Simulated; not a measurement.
System: SrCl2 (slab), 3 atoms in the cell, 2H monolayer type.

```yaml
crystal:
  lattice:
    - [4.18711, 0.00000, 0.00000]
    - [-2.09356, 3.62615, 0.00000]
    - [0.00000, 0.00000, 31.15339]
  atoms:
    - { symbol: Sr, position: [0.33333, 0.66667, 0.28889] }
    - { symbol: Cl, position: [0.66667, 0.33333, 0.34198] }
    - { symbol: Cl, position: [0.66667, 0.33333, 0.23580] }
```

DFT, PBE with spin-orbit coupling, plane waves, PAW, 12×12×1 k mesh, 420 eV cutoff.

Predict the main features of the density of states.

There is a gap; over the k points computed it is 5.02 eV. The upper group of valence states starts about 1.8 eV under the valence-band top (which lies at −2.5 eV on this axis), with a gap beneath it; it holds about 12 electrons a cell. Within the window shown, the tallest peak of the filled states lies 0.7 eV under the valence-band top, at about 12 states per eV and cell.

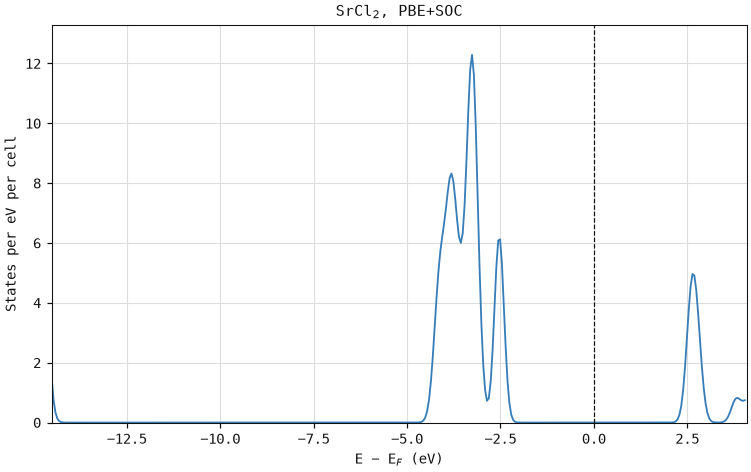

Density of states. Energies are counted from the Fermi level, put mid-gap where there is a gap. The curve is built from the levels of the k mesh with Gaussians 0.3 eV wide, which also blur the band edges.

Cost: the run behind this (3 atoms in its input) took 12 s (wall time) on one NVIDIA H100 GPU, with 2 threads of AMD EPYC 7R13 (Zen 3). The host was shared with other jobs. The program was a development build.
